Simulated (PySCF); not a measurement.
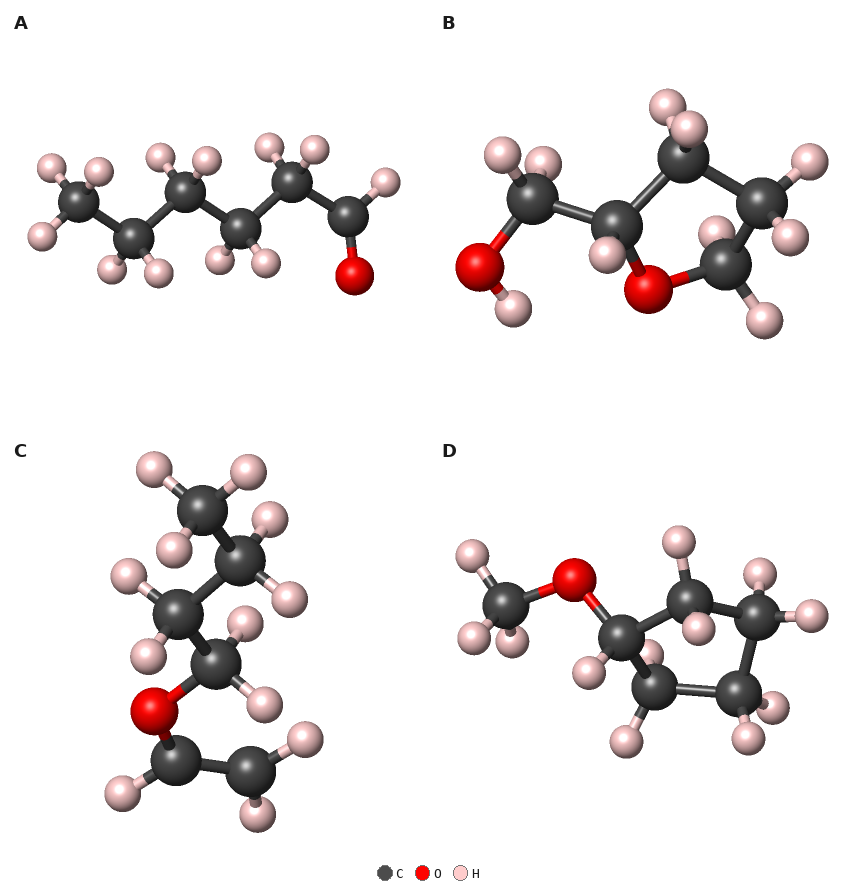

Figure drawn from computed geometries.

### Which panel belongs to which SMILES?
(1) OC[C@@H]1CCCO1
(2) COC1CCCC1
(3) C=COCCCC
(4) CCCCCC=O

A is (4), B is (1), C is (3), D is (2).

Cost: 4 timed runs behind this (inputs of 17 to 19 atoms) took 35 s to 1.9 min of wall time each, on one thread (processor not recorded).
